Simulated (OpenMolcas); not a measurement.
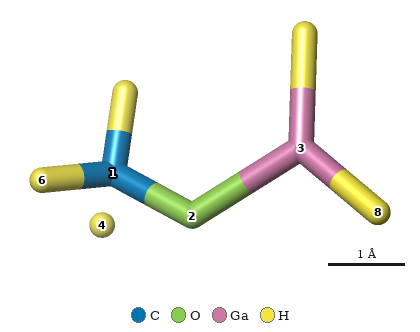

Fig. 1: The structure as given in the input (stick view, seen at a tilt; atoms are numbered from 1 in the order of the input). Sticks mark near contacts. Bond lengths as drawn: C–H 1.10 Å, C–O 1.40 Å, Ga–H 1.55 to 1.56 Å and Ga–O 1.78 Å.

## Single-point calculation of CH5GaO (part 1 of 3)

CH5GaO, computed with NEVPT2/cc-pVDZ (OpenMolcas 26.06).

A bond length was changed on purpose from its optimised value.

### Input
```
&GATEWAY
  BASLIB = $CurrDir
  BASISSET
  C.cc-pVDZ....
  C1 -0.441795 0.975780 -0.144614 angstrom
  End of Basis
  BASISSET
  O.cc-pVDZ....
  O2 -0.530295 -0.270320 0.491786 angstrom
  End of Basis
  BASISSET
  Ga.cc-pVDZ....
  Ga3 0.878205 -1.298820 0.857586 angstrom
  End of Basis
  BASISSET
  H.cc-pVDZ....
  H4 -1.200200 0.962000 -1.350600 angstrom
  H5 0.589205 1.259380 -0.398314 angstrom
  H6 -0.855595 1.757380 0.502586 angstrom
  H7 2.268905 -0.729620 0.421186 angstrom
  H8 0.516705 -2.633520 1.568386 angstrom
  End of Basis

&SEWARD

&RASSCF
  FILEORB = $CurrDir/step2.RasOrb
  SPIN = 1
  NACTEL = 8 0 0
  INACTIVE = 21
  RAS2 = 8
  ORBLISTING = NoCore

&CASPT2
  SC-NEVPT2
  FROZEN = 11
```

Hardware: 1 thread of AMD EPYC (Zen 3), 128 GiB of memory available, shared host.

Run as:
```bash
export MOLCAS_MEM=1860
pymolcas step5.inp > step5.log
```

### Output
```
--- Start Module: gateway ---

                                              &GATEWAY

                       available to each process: 1.9 GB of memory, 1 thread

 Basis Set     1 Label: C.CC-PVDZ....
 Basis set is read from library:.
 basistype.tbl is not found

 Basis Set     2 Label: O.CC-PVDZ....
 Basis set is read from library:.
 basistype.tbl is not found

 Basis Set     3 Label: GA.CC-PVDZ....
 Basis set is read from library:.
 basistype.tbl is not found

 Basis Set     4 Label: H.CC-PVDZ....
 Basis set is read from library:.
 basistype.tbl is not found

++    Symmetry information:
      ---------------------

                    Character Table for C1

                             E
                    a        1  x, y, xy, Rz, z, xz, Ry, yz, Rx, I
--

++    Basis set information:
      ----------------------

      Basis set label: C.CC-PVDZ.........

      Electronic valence basis set:
      ------------------
      Associated Effective Charge   6.000000 au
      Associated Actual Charge      6.000000 au
      Nuclear Model: Point charge

      Shell  nPrim  nBasis  Cartesian Spherical Contaminant
         s       9       3        X
         p       4       2        X
         d       1       1                 X

      Basis set label: O.CC-PVDZ.........

      Electronic valence basis set:
      ------------------
      Associated Effective Charge   8.000000 au
      Associated Actual Charge      8.000000 au
      Nuclear Model: Point charge

      Shell  nPrim  nBasis  Cartesian Spherical Contaminant
         s       9       3        X
         p       4       2        X
         d       1       1                 X

      Basis set label: GA.CC-PVDZ.........

      Electronic valence basis set:
      ------------------
      Associated Effective Charge  31.000000 au
      Associated Actual Charge     31.000000 au
      Nuclear Model: Point charge

      Shell  nPrim  nBasis  Cartesian Spherical Contaminant
         s      14       5        X
         p      11       4        X
         d       6       2                 X

      Basis set label: H.CC-PVDZ.........

      Electronic valence basis set:
      ------------------
      Associated Effective Charge   1.000000 au
      Associated Actual Charge      1.000000 au
      Nuclear Model: Point charge

      Shell  nPrim  nBasis  Cartesian Spherical Contaminant
         s       4       2        X
         p       1       1        X
--

++    Molecular structure info:
      -------------------------

                    ************************************************
                    **** Cartesian Coordinates / bohr, angstrom ****
                    ************************************************

     Center  Label                x              y              z                     x              y              z
        1      C1              -0.834872       1.843957      -0.273281             -0.441795       0.975780      -0.144614
        2      O2              -1.002112      -0.510831       0.929341             -0.530295      -0.270320       0.491786
        3      GA3              1.659567      -2.454414       1.620603              0.878205      -1.298820       0.857586
        4      H4              -2.268049       1.817917      -2.552264             -1.200200       0.962000      -1.350600
        5      H5               1.113436       2.379883      -0.752704              0.589205       1.259380      -0.398314
        6      H6              -1.616840       3.320967       0.949750             -0.855595       1.757380       0.502586
        7      H7               4.287609      -1.378782       0.795926              2.268905      -0.729620       0.421186
        8      H8               0.976431      -4.976632       2.963820              0.516705      -2.633520       1.568386

                    ***************************************
                    *    InterNuclear Distances / bohr    *
                    ***************************************

               1 C1            2 O2            3 GA3           4 H4            5 H5            6 H6
    1 C1       0.000000
    2 O2       2.649395        0.000000
    3 GA3      5.318366        3.367476        0.000000
    4 H4       2.692293        4.375755        7.147852        0.000000
    5 H5       2.076768        3.957404        5.413065        3.871520        0.000000
    6 H6       2.070951        3.880848        6.673823        3.866178        3.352372        0.000000
    7 H7       6.145654        5.362116        2.956972        8.025330        5.157635        7.548101
    8 H8       7.764024        5.291230        2.938110        9.333794        8.243157        8.923658

               7 H7            8 H8
    7 H7       0.000000
    8 H8       5.348662        0.000000

                    *******************************************
                    *    InterNuclear Distances / angstrom    *
                    *******************************************

               1 C1            2 O2            3 GA3           4 H4            5 H5            6 H6
    1 C1       0.000000
    2 O2       1.401999        0.000000
    3 GA3      2.814358        1.781992        0.000000
    4 H4       1.424700        2.315550        3.782481        0.000000
    5 H5       1.098978        2.094168        2.864471        2.048720        0.000000
    6 H6       1.095900        2.053656        3.531635        2.045894        1.773999        0.000000
    7 H7       3.252140        2.837510        1.564762        4.246822        2.729303        3.994283
    8 H8       4.108544        2.799998        1.554781        4.939231        4.362091        4.722196

               7 H7            8 H8
    7 H7       0.000000
    8 H8       2.830390        0.000000

                    **************************************
                    *    Valence Bond Angles / degree    *
                    **************************************
                          Atom centers                 Phi
                      2 O2       1 C1       4 H4       110.00
                      2 O2       1 C1       5 H5       113.16
                      2 O2       1 C1       6 H6       110.00
                      4 H4       1 C1       5 H5       107.85
                      4 H4       1 C1       6 H6       107.81
                      5 H5       1 C1       6 H6       107.85
                      7 H7       3 GA3      8 H8       130.27
--

            Nuclear Potential Energy            182.95249214 au

--- Stop Module: gateway /rc=_RC_ALL_IS_WELL_ ---

--- Start Module: seward ---

                                              &SEWARD

                       available to each process: 1.9 GB of memory, 1 thread

               SEWARD will generate:
                  Multipole Moment integrals up to order  2
                  Kinetic Energy integrals
                  Nuclear Attraction integrals (point charge)
                  One-Electron Hamiltonian integrals
                  Velocity integrals
                  Orbital angular momentum around (  0.8911  -1.5108   1.2231 )
                  Velocity quadrupole around (  0.8911  -1.5108   1.2231 )
                  Two-Electron Repulsion integrals

                   Integrals are discarded if absolute value <: 1.00E-14
                   Integral cutoff threshold is set to       <: 1.00E-16

            Nuclear Potential Energy            182.95249214 au

      Basis set specifications :
      Symmetry species         a
      Basis functions           80

--- Stop Module: seward /rc=_RC_ALL_IS_WELL_ ---
--- Module seward spent 3 seconds ---

--- Start Module: rasscf ---

                                              &RASSCF

                       available to each process: 1.9 GB of memory, 1 thread

      Header of the ONEINT file:
      --------------------------

      OrdInt status: non-squared

      Cartesian coordinates in angstrom:
      -----------------------------------------------------
      No.  Label        X            Y            Z
      -----------------------------------------------------
       1   C1        -0.44179500   0.97578000  -0.14461400
       2   O2        -0.53029500  -0.27032000   0.49178600
       3   GA3        0.87820500  -1.29882000   0.85758600
       4   H4        -1.20020000   0.96200000  -1.35060000
       5   H5         0.58920500   1.25938000  -0.39831400
       6   H6        -0.85559500   1.75738000   0.50258600
       7   H7         2.26890500  -0.72962000   0.42118600
       8   H8         0.51670500  -2.63352000   1.56838600
      -----------------------------------------------------
      Nuclear repulsion energy =  182.95249214

++    Wave function specifications:
      -----------------------------

      Number of closed shell electrons          42
      Number of electrons in active shells       8
      Max number of holes in RAS1 space          0
      Max nr of electrons in RAS3 space          0
      Number of inactive orbitals               21
      Number of active orbitals                  8
      Number of secondary orbitals              51
      Spin quantum number                      0.0
      State symmetry                             1
--

++    Orbital specifications:
      -----------------------

      Symmetry species                           1
                                                 a
      Frozen orbitals                            0
      Inactive orbitals                         21
      Active orbitals                            8
      RAS1 orbitals                              0
      RAS2 orbitals                              8
      RAS3 orbitals                              0
      Secondary orbitals                        51
      Deleted orbitals                           0
      Number of basis functions                 80
--

++    CI expansion specifications:
      ----------------------------

      Number of CSFs                          1764
      Number of spin combinations             2485
      Number of determinants                  4900
      Number of root(s) required                 1
      Root chosen for geometry opt.              1
      CI root used                               1

      highest root included in the CI            1
      max. size of the explicit Hamiltonian    200
--

++    Optimization specifications:
      ----------------------------

      RASSCF algorithm: Conventional
      Maximum number of macro iterations       200
      Maximum number of SX iterations          100
      Threshold for RASSCF energy            1.000E-08
      Threshold for max MO rotation          1.000E-01
      Threshold for max BLB element          1.000E-04
      Level shift parameter                  5.000E-01
      Make Quasi-Newton update
--

      The MO-coefficients are taken from the file:
      step2.RasOrb
      Title: RASSCF average (pseudo-natural) orbitals

      Total molecular charge    0.00

      ************************************************************************************************************************
      *                                            Wave function control section                                             *
      ************************************************************************************************************************

                                         RASSCF iterations: Energy and convergence statistics
                                         ----------------------------------------------------

          iter iter root      energy       change     param      element    value   shift minimum  type update hh:mm:ss
 Nr of preliminary CI iterations:   4
      Total energies have been shifted. Add                -2000.00 au
        1   1    6    1   -38.91033631    0.00E+00  -1.05E-04   25  46 1  1.38E-05   0.00   0.00    SX    NO    0:00:00
        2   1    5    1   -38.91033633   -1.40E-08* -3.18E-05   24  47 1 -4.27E-06   0.00   0.00    SX    NO    0:00:00
        3   1    5    1   -38.91033633   -2.00E-09  -2.73E-05   24  30 1  2.70E-06   0.00   0.00    SX    NO    0:00:00
        4   5    5    1   -38.91033751   -1.19E-06* -8.83E-05   25  46 1 -1.12E-05   0.00   0.00    SX    NO    0:00:00
        5   2    5    1   -38.91033752   -9.11E-09   6.35E-05   21  56 1  8.43E-06   0.00   1.50    QN   YES    0:00:00
      Convergence after  5 iterations
        6   1    5    1   -38.91033752   -1.61E-09   6.35E-05   17  54 1 -5.92E-06   0.00   1.50    QN   YES    0:00:00

      ************************************************************************************************************************
                                                      Wave function printout:
                       occupation of active orbitals, and spin coupling of open shells (u,d: Spin up or down)
      ************************************************************************************************************************

      Note: transformation to natural orbitals
      has been made, which may change the order of the CSFs.

      printout of CI-coefficients larger than  0.05 for root  1
      energy=   -2038.910338
      conf/sym  11111111     Coeff  Weight
             1  22220000  -0.97046 0.94180
            27  22200002   0.14912 0.02224
            82  u2d20ud0   0.05670 0.00321
            88  20222000   0.05103 0.00260
           101  ud22u0d0  -0.07069 0.00500

      Natural orbitals and occupation numbers for root  1
      sym 1:   1.977151   1.974697   1.979919   1.949327   0.024026   0.017412   0.025647   0.051821

      ************************************************************************************************************************
      *                                                    Final results                                                     *
      ************************************************************************************************************************

++    Final optimization conditions:
      ------------------------------

      Average CI energy                           -2038.91033752
      RASSCF energy for state  1                  -2038.91033752
      Super-CI energy                                -0.00000000
      RASSCF energy change                            0.00000000
      Max change in MO coefficients              -2.247E-04
      Max non-diagonal density matrix element     6.350E-05
      Maximum BLB matrix element                 -5.922E-06
      (orbital pair  17,  54 in symmetry   1)
      Norm of electronic gradient            2.645E-05
--

      Final state energy(ies):
      ------------------------

::    RASSCF root number  1 Total energy:  -2038.91033752

++    Molecular orbitals:
      -------------------

      Pseudonatural active orbitals and approximate occupation numbers

      Molecular orbitals for symmetry species 1: a

      Orbital                 1         2         3         4         5         6         7         8         9        10
      Energy          -378.8831  -48.2292  -42.5596  -42.5567  -42.5564  -20.5368  -11.2871   -6.4322   -4.5274   -4.5221
      Occ. No.           2.0000    2.0000    2.0000    2.0000    2.0000    2.0000    2.0000    2.0000    2.0000    2.0000
```

Timing: the OpenMolcas run behind this (8 atoms in its input) took 13 s of wall time on one thread of AMD EPYC 7R43 (Zen 3). The machine was shared with other jobs.
